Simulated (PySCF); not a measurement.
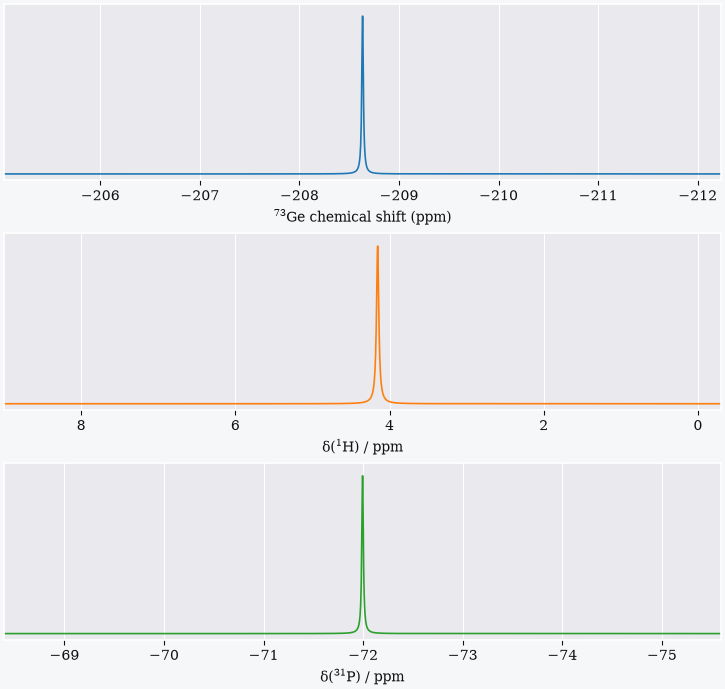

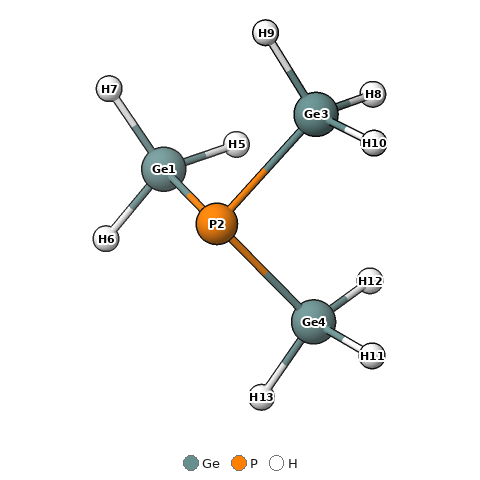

Spectrum and numbered structure of Ge₃PH₉ ((GeH3)3P), SMILES [GeH3][P]([GeH3])[GeH3], singlet. GIAO shifts, PBE0/pcSseg-1 (IEF-PCM dimethylsulfoxide) in PySCF, at a PBE0-D3(BJ)/def2-SVP geometry (no frequency check), against GeMe₄ for ⁷³Ge, TMS for ¹H and PH₃ for ³¹P computed at the same level (³¹P: the usual scale starts at 85 % H₃PO₄ instead). fully decoupled, line heights follow the number of nuclei, widths are arbitrary (no quadrupolar broadening); values of one conformer, averaged over methyl-type rotors and exact or near symmetry.

Where does the ⁷³Ge line lie?

At −208.6 ppm (Ge1, Ge3 and Ge4).

Where does the ¹H line lie?

At 4.15 ppm (H5, H6, H7, H8, H9, H10, H11, H12 and H13).

Where does the ³¹P line lie?

At −72.0 ppm (P2).

Caveats: relativity, spin-orbit coupling included, is left out, which matters for Ge nuclei and their neighbours.

The PBE0/pcSseg-1 NMR shielding run behind this (13 atoms in its input) took 31 s (wall time) on one thread of Arm Neoverse V2, with a peak memory of 1.4 GiB. The host was shared with other jobs, which can slow a run.
